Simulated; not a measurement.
# Narrow C nanotubes: metal or semiconductor?

Which of these narrow tubes have a gap, and does the rule that (n − m) divisible by 3 makes a metal hold at such curvature?

How it was computed: unnamed code, plane waves with PAW datasets, Fermi-Dirac smearing of 0.05 eV, PBE, about 7 Å of vacuum, atoms and period relaxed. G is the thermal average of the open channels at 300 K, off whole numbers where a band edge lies near the Fermi level; a dash marks tubes run for bands alone. Diameters are those of the rolled flat sheet, a√(n² + nm + m²)/π with a = 2.46 Å.

Results:

| (n,m) | diameter (Å) | (n − m) mod 3 | gap (eV) | G (G₀) |
| --- | --- | --- | --- | --- |
| (2,2) | 2.71 | 0 | 0.00 | 1.83 |
| (3,1) | 2.82 | 2 | 0.00 | - |
| (4,0) | 3.13 | 1 | 0.00 | - |
| (4,1) | 3.59 | 0 | 0.00 | 4.00 |
| (5,0) | 3.92 | 2 | 0.00 | - |
| (3,3) | 4.07 | 0 | 0.00 | 2.00 |
| (4,2) | 4.14 | 2 | 0.22 | - |
| (6,0) | 4.70 | 0 | 0.00 | - |
| (5,2) | 4.89 | 0 | 0.00 | - |
| (7,0) | 5.48 | 1 | 0.19 | - |
| (6,3) | 6.22 | 0 | 0.06 | - |
| (8,0) | 6.26 | 2 | 0.58 | - |
| (9,0) | 7.05 | 0 | 0.10 | - |
| (10,0) | 7.83 | 1 | 0.76 | - |
| (11,0) | 8.61 | 2 | 0.91 | - |
| (12,0) | 9.40 | 0 | 0.04 | - |

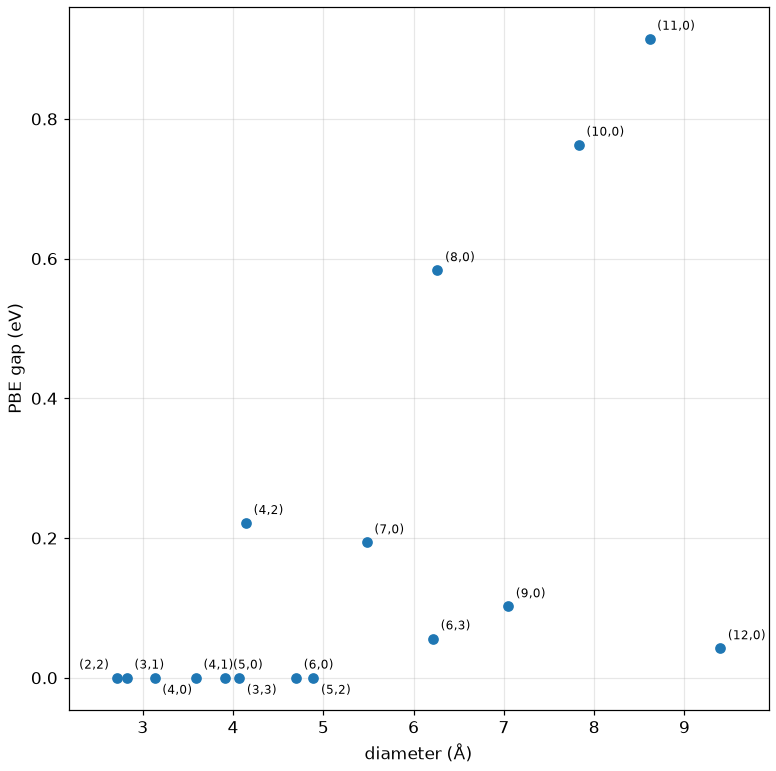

Gap against diameter.

**Reading.** The gap runs from 0.00 to 0.91 eV, largest for (11,0). Zone folding predicts a gap where (n − m) is not divisible by 3, yet (3,1), (4,0) and (5,0) come out without one, as strong curvature mixes σ* into the π* band and pulls it down. Of the tubes that the rule calls metals, (6,3), (9,0) and (12,0) keep a small gap, which curvature opens.

**Limits.** Kohn-Sham gaps of isolated tubes; no spin, no spin-orbit coupling, no excitons. Runs on some systems are kept out of this data set and are not in the table, so it may lack members of the series.

Measured cost of this study's runs, whether or not they are used above (PBE, C, cutoff 420 eV), on shared hosts:

| run | atoms | k-mesh | hardware | runs | wall time |
| --- | --- | --- | --- | --- | --- |
| cell relaxation | 8 | 1×1×33 | 8 threads of AMD EPYC 9R45 (Zen 5) | 1 | 10 s |
| SCF, transmission, bands and DOS | 8 | 1×1×31 | 8 threads of AMD EPYC 9R45 (Zen 5) | 1 | 59 s |
| cell relaxation | 28 to 52 | 1×1×6 to 1×1×13 | 8 threads of Arm Neoverse V1 | 2 | 34 s to 7.8 min each |
| SCF, bands and DOS | 52 | 1×1×6 | 8 threads of Arm Neoverse V1 | 1 | 6 min |
| cell relaxation | 16 to 48 | 1×1×19 | 4 threads of Arm Neoverse V1 | 6 | 24 s to 3.4 min each |
| SCF, bands and DOS | 16 to 48 | 1×1×19 | 4 threads of Arm Neoverse V1 | 6 | 24 s to 5.9 min each |
| SCF, transmission, bands and DOS | 28 | 1×1×13 | 8 threads of Arm Neoverse V1 | 1 | 25 min |
| cell relaxation | 12 | 1×1×33 | 8 threads of Arm Neoverse V2 | 1 | 8.1 s |
| SCF, transmission, bands and DOS | 12 | 1×1×33 | 8 threads of Arm Neoverse V2 | 1 | 23 min |
| cell relaxation | 52 to 56 | 1×1×8 to 1×1×10 | 4 threads of Intel Xeon Platinum 8488C (Sapphire Rapids) | 2 | 1.7 min each |
| SCF, bands and DOS | 52 to 56 | 1×1×8 to 1×1×10 | 4 threads of Intel Xeon Platinum 8488C (Sapphire Rapids) | 2 | 3.5 to 3.6 min each |
| cell relaxation | 84 | 1×1×8 | 4 threads of AMD EPYC 9R14 (Zen 4) | 1 | 3.1 min |
| SCF, bands and DOS | 84 | 1×1×8 | 4 threads of AMD EPYC 9R14 (Zen 4) | 1 | 13 min |
| cell relaxation | 36 | 1×1×19 | 4 threads of Arm Neoverse N1 | 1 | 2.9 min |
| SCF, bands and DOS | 36 | 1×1×19 | 4 threads of Arm Neoverse N1 | 1 | 4.1 min |
| cell relaxation | 40 to 44 | 1×1×19 | 4 threads of Arm Neoverse V2 | 2 | 94 s to 2.1 min each |
| SCF, bands and DOS | 40 to 44 | 1×1×19 | 4 threads of Arm Neoverse V2 | 2 | 2.7 to 3.5 min each |
